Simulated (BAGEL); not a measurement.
**BiCl3 (SMILES [Cl][Bi]([Cl])[Cl]): HF/x2c-SVPall-2c (DKH2, density fitting with AutoAux)**

What is the energy difference between two shapes of BiCl3 at HF/x2c-SVPall-2c (DKH2, density fitting with AutoAux)? 

The calculation is run with BAGEL 1.2.2.

6 further runs of the same task are left out: 2 that didn't finish, 4 set aside as unsound or not needed.

## (1) The structure to begin with

BiCl3 has 4 atoms, charge 0, and is taken as a singlet. As SMILES, `[Cl][Bi]([Cl])[Cl]`. The coordinates come from a PBE0-D4/def2-TZVP relaxation.

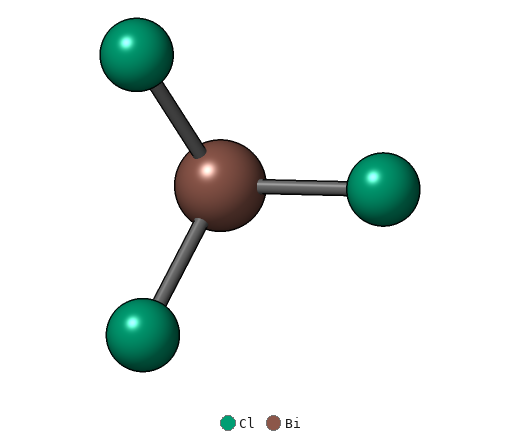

The structure, seen from a chosen angle (chlorine teal, bismuth brown).

## (2) The energy at HF/x2c-SVPall-2c (DKH2, density fitting with AutoAux)

Input file calc.json:

```json
{ "bagel": [

{
  "title": "molecule",
  "basis": "x2c-svpall-2c.json",
  "df_basis": "x2c-svpall-2c-autoaux.json",
  "angstrom": "false",
  "dkh": "true",
  "geometry": [
    { "atom": "Cl", "xyz": [     1.98137784,     0.90026553,     3.39243634 ] },
    { "atom": "Bi", "xyz": [    -1.52047364,    -0.16780768,     0.63986127 ] },
    { "atom": "Cl", "xyz": [     0.37624447,    -3.78323170,    -1.43656980 ] },
    { "atom": "Cl", "xyz": [    -0.73226887,     2.93682337,    -2.63408925 ] }
  ]
},

{
  "title": "hf"
},

{
  "title": "print",
  "file": "orbitals.molden",
  "orbitals": "true"
}

]}
```

The basis set x2c-SVPall-2c is read from a file made from the Basis Set Exchange's data (not shown).

Launch:

```bash
BAGEL_NUM_THREADS=1 BAGEL calc.json > calc.out
```

What it wrote:

```text
* using 1 threads per process

  ===============================================================
  ===============================================================

  *** Geometry ***

  { "atom" : "Cl", "xyz" : [      1.981378,      0.900266,      3.392436 ] },
  { "atom" : "Bi", "xyz" : [     -1.520474,     -0.167808,      0.639861 ] },
  { "atom" : "Cl", "xyz" : [      0.376244,     -3.783232,     -1.436570 ] },
  { "atom" : "Cl", "xyz" : [     -0.732269,      2.936823,     -2.634089 ] },

  Number of auxiliary basis functions:     1071

  Since a DF basis is specified, we compute 2- and 3-index integrals:
    o Being stored without compression. Storage requirement is 0.198 GB

  Number of basis functions:      152
  Number of electrons      :      134

    * METHOD: MOLECULE                             1.35

  *** RHF ***

  === Nuclear Repulsion ===
  1049.5254879503

      * DIIS with orbital gradients will be used.

  === RHF iteration (x2c-svpall-2c.json) ===
      0     -22879.36404442          0.34169312           1.02
      1     -22888.01941696          0.05684924           0.97
      2     -22888.87577872          0.00710143           0.97
      3     -22888.95949607          0.00163514           1.02
      4     -22888.96585896          0.00018308           0.97
      5     -22888.96599585          0.00004850           1.00
      6     -22888.96601454          0.00000843           0.99
      7     -22888.96601535          0.00000427           1.02
      8     -22888.96601545          0.00000130           0.99
      9     -22888.96601547          0.00000032           0.97
     10     -22888.96601547          0.00000012           0.98
     11     -22888.96601547          0.00000004           1.03
     12     -22888.96601547          0.00000001           1.05
     13     -22888.96601547          0.00000000           0.99
    * SCF iteration converged.

    * Permanent dipole moment:
           (    1.680122,     0.151204,    -0.705364) a.u.

    * METHOD: HF                                  16.69

    * METHOD: PRINT                                0.02

  ===============================================================
```

Run time: 19 s. Hardware: 1 thread of Intel Xeon 6975P-C (Granite Rapids), shared host; peak memory 0.69 GiB.

## (3) The distorted shape at the same level

Input file input.json:

```json
{ "bagel": [

{
  "title": "molecule",
  "basis": "x2c-svpall-2c.json",
  "df_basis": "x2c-svpall-2c-autoaux.json",
  "dkh": true,
  "geometry": [
    { "atom": "Cl", "xyz": [  1.97905537,  0.84507418,  3.32329315 ] },
    { "atom": "Bi", "xyz": [ -1.47106864, -0.13947124,  0.65482790 ] },
    { "atom": "Cl", "xyz": [  0.29292645, -3.74140828, -1.38560956 ] },
    { "atom": "Cl", "xyz": [ -0.69618266,  2.99214888, -2.73623650 ] }
  ]
},
{
  "title": "hf"
},
{
  "title": "print",
  "file": "orbitals.molden",
  "orbitals": true
}

]}
```

The basis set x2c-SVPall-2c is read from a file made from the Basis Set Exchange's data (not shown).

Launch:

```bash
BAGEL_NUM_THREADS=1 BAGEL input.json > input.out
```

What it wrote:

```text
* using 1 threads per process

  ===============================================================
  ===============================================================

  *** Geometry ***

  { "atom" : "Cl", "xyz" : [      1.979055,      0.845074,      3.323293 ] },
  { "atom" : "Bi", "xyz" : [     -1.471069,     -0.139471,      0.654828 ] },
  { "atom" : "Cl", "xyz" : [      0.292926,     -3.741408,     -1.385610 ] },
  { "atom" : "Cl", "xyz" : [     -0.696183,      2.992149,     -2.736236 ] },

  Number of auxiliary basis functions:     1071

  Since a DF basis is specified, we compute 2- and 3-index integrals:
    o Being stored without compression. Storage requirement is 0.198 GB

  Number of basis functions:      152
  Number of electrons      :      134

    * METHOD: MOLECULE                             1.44

  *** RHF ***

  === Nuclear Repulsion ===
  1056.3322011677

      * DIIS with orbital gradients will be used.

  === RHF iteration (x2c-svpall-2c.json) ===
      0     -22879.35250131          0.34168409           1.08
      1     -22888.00851065          0.05690065           1.06
      2     -22888.87208995          0.00714216           1.07
      3     -22888.95693070          0.00163479           1.02
      4     -22888.96324408          0.00018244           1.08
      5     -22888.96337983          0.00004864           1.02
      6     -22888.96339821          0.00000874           1.04
      7     -22888.96339902          0.00000457           1.04
      8     -22888.96339914          0.00000132           1.01
      9     -22888.96339916          0.00000033           1.06
     10     -22888.96339916          0.00000012           1.01
     11     -22888.96339916          0.00000004           1.02
     12     -22888.96339916          0.00000001           1.02
     13     -22888.96339916          0.00000000           1.02
    * SCF iteration converged.

    * Permanent dipole moment:
           (    1.528127,     0.257432,    -0.866840) a.u.

    * METHOD: HF                                  17.56

    * METHOD: PRINT                                0.02

  ===============================================================
```

Wall time 20 s (1 thread of Intel Xeon 6975P-C (Granite Rapids), shared host); peak memory 0.69 GiB.

## (4) Outcome

At HF/x2c-SVPall-2c (DKH2, density fitting with AutoAux):

| quantity | value |
| --- | --- |
| first shape: total energy | -22888.96602 Eh |
| first shape: dipole moment | 4.65 D |
| first shape: HOMO energy | -11.20 eV |
| first shape: LUMO energy | 1.18 eV |
| first shape: HOMO–LUMO gap | 12.37 eV |
| distorted shape: total energy | -22888.96340 Eh |
| distorted shape: dipole moment | 4.51 D |
| distorted shape: HOMO energy | -11.14 eV |
| distorted shape: LUMO energy | 1.08 eV |
| distorted shape: HOMO–LUMO gap | 12.22 eV |
| energy change with the atoms displaced | 0.071 eV |

In words: With the atoms displaced the energy rises by 0.07 eV (6.9 kJ/mol). The first shape isn't relaxed at this level, so the change isn't measured from a minimum.
